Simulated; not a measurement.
# States layer by layer in Te/Na(110)

The density of states of Te/Na(110), projected onto the atoms of each layer (PBE, 5 × 5 k-points in the plane). Symbols along the top name the layers, the dashed line is the Fermi level. The brightest or darkest 1 % of values share one colour.

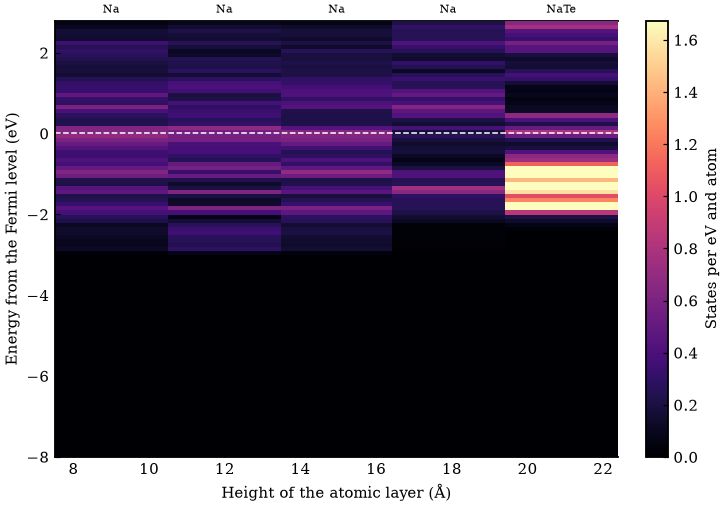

The filled NaTe states in this window gather around −1.1 eV: 85 % of them lie within 0.75 eV of it. Within 1 eV of the Fermi level the NaTe layer at 20.9 Å has the most states, 0.56 per eV and atom, and the Na layer at 17.9 Å the fewest, 0.28. There is one Te atom to 25.3 Å² of surface. Te sits on the upper face alone, on top of metal atoms; whether it would rather sit elsewhere isn't told here. The lower face is bare. Only some of the empty bands were computed, so the map stops below the last of them and may lack states near its top. Spin–orbit coupling is left out.

The run (relaxation of atoms and DOS, PBE, Na8Te, 18 atoms, k-mesh 5×5×1, cutoff 420 eV) took 8.6 min on 4 threads of Arm Neoverse V2, shared host.
